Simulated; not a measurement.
# Run report: C₇H₁₄ (charge +1), geometry relaxation (part 1 of 2)

C₇H₁₄ (methylcyclohexane), charge +1, multiplicity 2, computed with HF/LANL2DZ, UHF.

The geometry was optimised with HF/LANL2DZ.

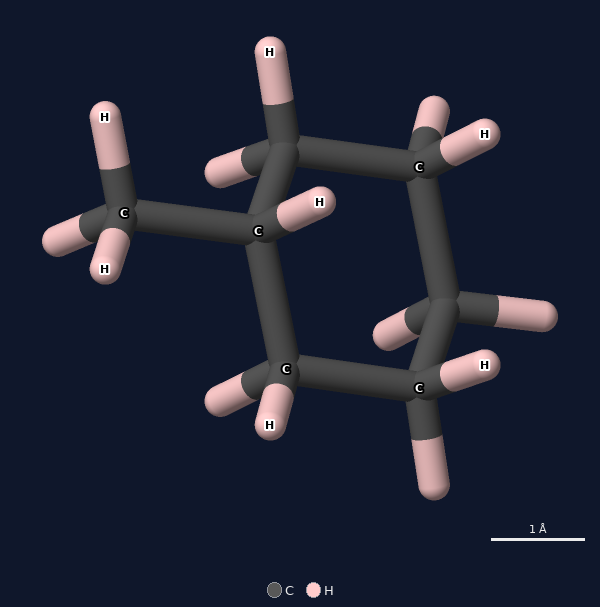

Fig. 1: The starting structure (stick view, seen at a tilt). Bond lengths as drawn: C–C 1.54 Å and C–H 1.09 Å.

**Input file**
```yaml
crystal:
  periodic: [false, false, false]
  atoms:
    - symbol: C
      position_ang: [2.433630, 0.012496, 0.355920]
    - symbol: C
      position_ang: [1.005656, 0.144146, -0.197772]
    - symbol: C
      position_ang: [0.296860, -1.224332, -0.258596]
    - symbol: C
      position_ang: [-1.144435, -1.107478, -0.787104]
    - symbol: C
      position_ang: [-1.966815, -0.103887, 0.041043]
    - symbol: C
      position_ang: [-1.270899, 1.267623, 0.103945]
    - symbol: C
      position_ang: [0.170574, 1.142316, 0.629915]
    - symbol: H
      position_ang: [3.027337, -0.667534, -0.247560]
    - symbol: H
      position_ang: [2.420083, -0.370702, 1.372604]
    - symbol: H
      position_ang: [2.939249, 0.973371, 0.369695]
    - symbol: H
      position_ang: [1.072248, 0.529435, -1.214450]
    - symbol: H
      position_ang: [0.279516, -1.658050, 0.739922]
    - symbol: H
      position_ang: [0.866703, -1.905394, -0.884328]
    - symbol: H
      position_ang: [-1.121629, -0.782417, -1.825084]
    - symbol: H
      position_ang: [-1.623552, -2.081749, -0.775991]
    - symbol: H
      position_ang: [-2.092133, -0.489290, 1.050698]
    - symbol: H
      position_ang: [-2.962251, 0.000890, -0.379562]
    - symbol: H
      position_ang: [-1.253732, 1.707181, -0.891092]
    - symbol: H
      position_ang: [-1.838133, 1.945528, 0.734464]
    - symbol: H
      position_ang: [0.147323, 0.809588, 1.666354]
    - symbol: H
      position_ang: [0.652341, 2.115951, 0.625889]
basis:
  gaussian: {orbitals: LANL2DZ.json}
total_charge: 1
magnetization: {spin_polarized: true, initial_magnetization: 1}
hamiltonian: {xc: hf}
relax: {}
```

Run as:
```bash
dft run molecule.yaml --threads 4 --pin off --max-ram 12180MiB --events-out events.jsonl --progress --plain --runs-dir runs
```

**Output**
```
The last accepted step is kept in runs//last_step.txt (removed where the run ends without a failure and the disk answers)
Functional definition: HF
  name "HF"
  exchange = exact_x
  correlation = 0
1260 factors; integrals over basis functions are off by at most 2.7e-4 eV
mean field evaluation 1: about -7417.2735 eV, gradient 3.0e1 eV
mean field evaluation 2: about -7417.2794 eV, gradient 3.0e1 eV
mean field evaluation 4: about -7422.5682 eV, gradient 2.8e0 eV
mean field evaluation 8: about -7422.6736 eV, gradient 5.3e-1 eV
mean field evaluation 16: about -7422.7396 eV, gradient 1.3e-2 eV
mean field evaluation 32: about -7422.7449 eV, gradient 7.6e-2 eV
mean field evaluation 64: about -7422.6908 eV, gradient 3.0e-1 eV
mean field evaluation 96: about -7422.7454 eV, gradient 5.1e-2 eV
mean field evaluation 128: about -7422.5321 eV, gradient 9.2e-1 eV
mean field evaluation 160: about -7421.6109 eV, gradient 6.1e-1 eV
mean field evaluation 192: about -7422.1156 eV, gradient 1.2e0 eV
mean field evaluation 224: about -7422.7464 eV, gradient 2.9e-4 eV
mean field -7422.74655017 eV, -272.7809044006 hartree, gradient 7.4e-6 eV, S^2 0.760599; 3 other end points of the search recorded, 0 dependent functions left out
the calculation of the forces begins
reference -7422.74655017 eV, -272.7809044006 hartree; 28, 27 occupied and 63, 64 virtual orbitals, 1260 factors
relax step   1: F+E_penalty+E_count = -7422.74655017 eV  Δ(F+E_penalty+E_count) = +0.000e0 eV  max|allowed force component| = 5.127e0 eV/Å  Δτ_max = 0.0000 Å  (469 SCF iters, accepted)
these checks for a lower state are left out or cut short: starts, cluster_reference, orbital_swaps, neighbouring_geometries, increment
1260 factors; integrals over basis functions are off by at most 2.6e-4 eV
mean field evaluation 256: about -7423.1308 eV, gradient 6.5e0 eV
mean field -7423.55628169 eV, -272.8106614848 hartree, gradient 4.4e-5 eV, S^2 0.760741; 1 other end points of the search recorded, 0 dependent functions left out
[... from here on the field's lines of each further geometry are left out, up to the last ...]
relax step   2: F+E_penalty+E_count = -7423.55628169 eV  Δ(F+E_penalty+E_count) = -8.097e-1 eV  max|allowed force component| = 1.978e0 eV/Å  Δτ_max = 0.1818 Å  (54 SCF iters, accepted)
relax step   3: F+E_penalty+E_count = -7423.88129919 eV  Δ(F+E_penalty+E_count) = -3.250e-1 eV  max|allowed force component| = 1.383e0 eV/Å  Δτ_max = 0.0909 Å  (35 SCF iters, accepted)
relax step   4: F+E_penalty+E_count = -7424.09441233 eV  Δ(F+E_penalty+E_count) = -2.131e-1 eV  max|allowed force component| = 1.030e0 eV/Å  Δτ_max = 0.0941 Å  (33 SCF iters, accepted)
relax step   5: F+E_penalty+E_count = -7424.16290721 eV  Δ(F+E_penalty+E_count) = -6.849e-2 eV  max|allowed force component| = 5.691e-1 eV/Å  Δτ_max = 0.1604 Å  (33 SCF iters, accepted)
relax step   6: F+E_penalty+E_count = -7424.16337088 eV  Δ(F+E_penalty+E_count) = -4.637e-4 eV  max|allowed force component| = 6.290e-1 eV/Å  Δτ_max = 0.1023 Å  (36 SCF iters, accepted)
relax step   7: F+E_penalty+E_count = -7424.20322686 eV  Δ(F+E_penalty+E_count) = -3.986e-2 eV  max|allowed force component| = 1.900e-1 eV/Å  Δτ_max = 0.0990 Å  (36 SCF iters, accepted)
relax step   8: F+E_penalty+E_count = -7424.20753795 eV  Δ(F+E_penalty+E_count) = -4.311e-3 eV  max|allowed force component| = 6.125e-2 eV/Å  Δτ_max = 0.0384 Å  (28 SCF iters, accepted)
relax step   9: F+E_penalty+E_count = -7424.20906237 eV  Δ(F+E_penalty+E_count) = -1.524e-3 eV  max|allowed force component| = 4.153e-2 eV/Å  Δτ_max = 0.0296 Å  (27 SCF iters, accepted)
relax step  10: F+E_penalty+E_count = -7424.20938822 eV  Δ(F+E_penalty+E_count) = -3.259e-4 eV  max|allowed force component| = 1.287e-2 eV/Å  Δτ_max = 0.0157 Å  (28 SCF iters, accepted)
relax step  11: F+E_penalty+E_count = -7424.20884222 eV  Δ(F+E_penalty+E_count) = +5.460e-4 eV  max|allowed force component| = 8.449e-2 eV/Å  Δτ_max = 0.0080 Å  (30 SCF iters, rejected (line search))
the calculation of the forces begins
reference -7424.20942801 eV, -272.8346641694 hartree; 28, 27 occupied and 63, 64 virtual orbitals, 1260 factors
relax step  12: F+E_penalty+E_count = -7424.20942801 eV  Δ(F+E_penalty+E_count) = -3.978e-5 eV  max|allowed force component| = 3.901e-3 eV/Å  Δτ_max = 0.0039 Å  (29 SCF iters, accepted)
```

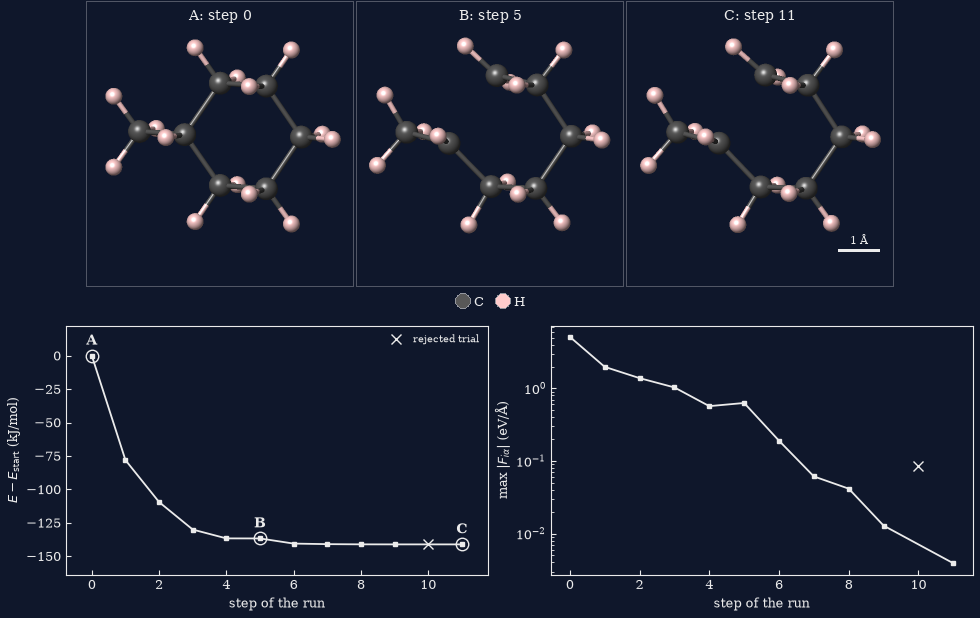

Fig. 2: Frames of the relaxation (ball-and-stick view, seen at a tilt) above the curves, on which the letters mark them (the first geometry is step 0 here and step 1 in the log).

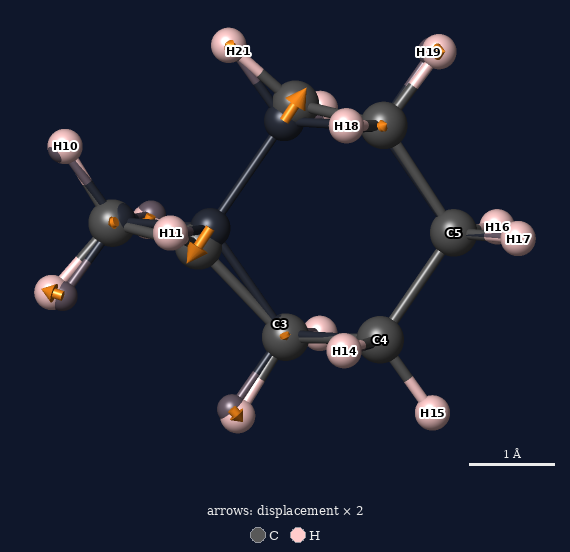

Fig. 3: Start (faint) and end (solid) with the displacements as orange arrows, magnified 2 times (ball-and-stick view, seen at a tilt). The two geometries are laid on each other by the best rigid fit. Over 11 geometry steps the energy falls by 141.1 kJ/mol. The largest force component goes from 5.1 to 0.0039 eV/Å. The line search rejected the trial step at point 10 (counted from 0) and went back. The largest move after the best rigid fit is that of C2, 0.25 Å. By element the largest moves are C 0.25 Å, H 0.14 Å. Among the contacts that change: C2–C7 1.542 → 2.036 Å, C2–C3 1.542 → 1.508 Å, C1–C2 1.537 → 1.505 Å, C1–H10 1.086 → 1.081 Å. Bonds break: C2–C7 (1.54 → 2.04 Å). Among the angles that change: C6–C7–H21 109.9° → 118.8°, C6–C7–H20 109.3° → 118.1°, C1–C2–C3 111.4° → 120.1°. (Atoms are counted from 1 in the order of the input.)

```
1260 factors; integrals over basis functions are off by at most 2.7e-4 eV
mean field -7424.20942801 eV, -272.8346641694 hartree, gradient 5.0e-5 eV, S^2 0.757643; 1 other end points of the search recorded, 0 dependent functions left out
the calculation of the forces begins
reference -7424.20942801 eV, -272.8346641694 hartree; 28, 27 occupied and 63, 64 virtual orbitals, 1260 factors
Total energy: -7424.20942801 eV, -272.8346641694 hartree
Atom 0 at     2.488898    -0.008287     0.357090 Å, force     0.001133    -0.001784    -0.000827 eV/Å
Atom 1 at     1.145686    -0.028343    -0.320462 Å, force     0.002089    -0.000935     0.003901 eV/Å
Atom 2 at     0.286101    -1.266202    -0.260057 Å, force    -0.000513     0.001314     0.000342 eV/Å
Atom 3 at    -1.147062    -1.090884    -0.791396 Å, force    -0.000794     0.000263    -0.000703 eV/Å
Atom 4 at    -1.970091    -0.102860     0.051999 Å, force     0.001481    -0.001679     0.000881 eV/Å
Atom 5 at    -1.319963     1.290529     0.103497 Å, force    -0.000145     0.001581     0.000465 eV/Å
Atom 6 at     0.037833     1.304084     0.747907 Å, force    -0.001336     0.002186    -0.002608 eV/Å
Atom 7 at     3.157422    -0.619834    -0.247575 Å, force    -0.000118     0.000137     0.000204 eV/Å
Atom 8 at     2.459386    -0.440573     1.346952 Å, force    -0.001606     0.000017     0.000078 eV/Å
Atom 9 at     2.920267     0.981382     0.401665 Å, force    -0.000245     0.000483     0.000529 eV/Å
Atom 10 at     1.069390     0.553323    -1.226364 Å, force    -0.000486     0.000769    -0.000983 eV/Å
Atom 11 at     0.285074    -1.676019     0.742723 Å, force     0.000545    -0.000296    -0.000532 eV/Å
Atom 12 at     0.813340    -1.992451    -0.882343 Å, force    -0.000438    -0.000480    -0.000907 eV/Å
Atom 13 at    -1.116856    -0.759749    -1.824570 Å, force    -0.000343    -0.000045     0.000126 eV/Å
Atom 14 at    -1.633027    -2.056992    -0.790727 Å, force    -0.000073     0.000080     0.000002 eV/Å
Atom 15 at    -2.092749    -0.488147     1.059093 Å, force    -0.000378     0.000105    -0.000273 eV/Å
Atom 16 at    -2.961979    -0.008994    -0.367881 Å, force     0.000112    -0.000326    -0.000052 eV/Å
Atom 17 at    -1.279376     1.738040    -0.881442 Å, force     0.000013    -0.000259    -0.000089 eV/Å
Atom 18 at    -1.931608     1.956797     0.715101 Å, force    -0.000500    -0.000663     0.000130 eV/Å
Atom 19 at     0.151550     0.815154     1.701280 Å, force     0.001792    -0.000417     0.000848 eV/Å
Atom 20 at     0.675705     2.157714     0.594420 Å, force    -0.000192    -0.000051    -0.000531 eV/Å
Dipole moment:     0.438463     0.287587     0.096649 e Å
```

**Trajectory as extended XYZ (Å, eV, eV/Å), 11 of the 12 frames kept, from step=1 to step=12**
```
21
Properties=species:S:1:pos:R:3:forces:R:3 step=1 energy=-7422.74655
C     2.4336    0.0125    0.3559    0.0355   1.4629   1.6780
C     1.0057    0.1441   -0.1978    3.2501  -4.4275  -5.1266
C     0.2969   -1.2243   -0.2586   -1.8869   0.8165   1.4766
C    -1.1444   -1.1075   -0.7871    0.3859  -0.3682  -0.7775
C    -1.9668   -0.1039    0.0410   -0.3656   0.4257   0.8009
C    -1.2709    1.2676    0.1039    0.2993  -1.9455  -2.3710
C     0.1706    1.1423    0.6299   -3.0397   3.9762   4.8772
H     3.0273   -0.6675   -0.2476   -0.4275  -0.0241  -0.4155
H     2.4201   -0.3707    1.3726    0.0556   0.0089  -0.1521
H     2.9392    0.9734    0.3697    0.0859  -0.1873  -0.0395
H     1.0722    0.5294   -1.2145   -0.2140   0.2261   0.3059
H     0.2795   -1.6581    0.7399    0.0644  -0.0068  -0.1612
H     0.8667   -1.9054   -0.8843    0.3803   0.3664  -0.3859
H    -1.1216   -0.7824   -1.8251    0.0033  -0.1019   0.0675
H    -1.6236   -2.0817   -0.7760   -0.0398   0.1764   0.0754
H    -2.0921   -0.4893    1.0507   -0.0598   0.0705  -0.0872
H    -2.9623    0.0009   -0.3796    0.1469  -0.0975  -0.0613
H    -1.2537    1.7072   -0.8911   -0.0464   0.0190   0.1861
H    -1.8381    1.9455    0.7345    0.4417   0.2179   0.7845
H     0.1473    0.8096    1.6664    0.2236  -0.1557  -0.2862
H     0.6523    2.1160    0.6259    0.7074  -0.4520  -0.3882
21
Properties=species:S:1:pos:R:3:forces:R:3 step=2 energy=-7423.55628
C     2.4256    0.1328    0.3995   -0.0909  -0.4013  -0.1867
C     1.0324    0.0851   -0.2884    0.6208  -1.4728  -0.9148
C     0.2048   -1.2186   -0.2447    1.0921  -0.3777  -0.5785
C    -1.2158   -1.1422   -0.8137   -0.0136   0.1752   0.4157
C    -1.9998   -0.1206    0.0362    0.3599   0.2258  -0.3396
C    -1.1871    1.1829    0.0503   -0.5651   0.4119   0.5153
C     0.2098    1.1116    0.7082   -1.1625   1.9779   1.3200
H     3.0372   -0.5124   -0.2277    0.1409  -0.0345   0.0528
H     2.4098   -0.2701    1.4052   -0.0536   0.0180  -0.1658
H     2.8834    1.1152    0.4117   -0.2140  -0.1079  -0.1325
H     1.0516    0.5312   -1.2785   -0.0123  -0.1368   0.2633
H     0.2172   -1.6535    0.7501   -0.0028   0.1316  -0.1253
H     0.7936   -1.8662   -0.8983    0.0001  -0.2519   0.1402
H    -1.1900   -0.8428   -1.8573   -0.0482   0.0181   0.1069
H    -1.7102   -2.1051   -0.7657    0.2482  -0.0136  -0.0138
H    -2.1498   -0.4867    1.0476    0.0500  -0.0041  -0.1162
H    -2.9800    0.0309   -0.4020    0.1065   0.2209   0.0966
H    -1.1493    1.6487   -0.9286    0.0771  -0.1122   0.1651
H    -1.6643    1.8953    0.7399    0.0192   0.0864  -0.1533
H     0.2136    0.7158    1.7186   -0.0827  -0.0319  -0.3378
H     0.8052    2.0263    0.6666   -0.4690  -0.3212  -0.0116
```

Timing: the run behind this (21 atoms in its input) took 26 s of wall time on 4 threads of Arm Neoverse V1. The host was shared, and the program was a development build.
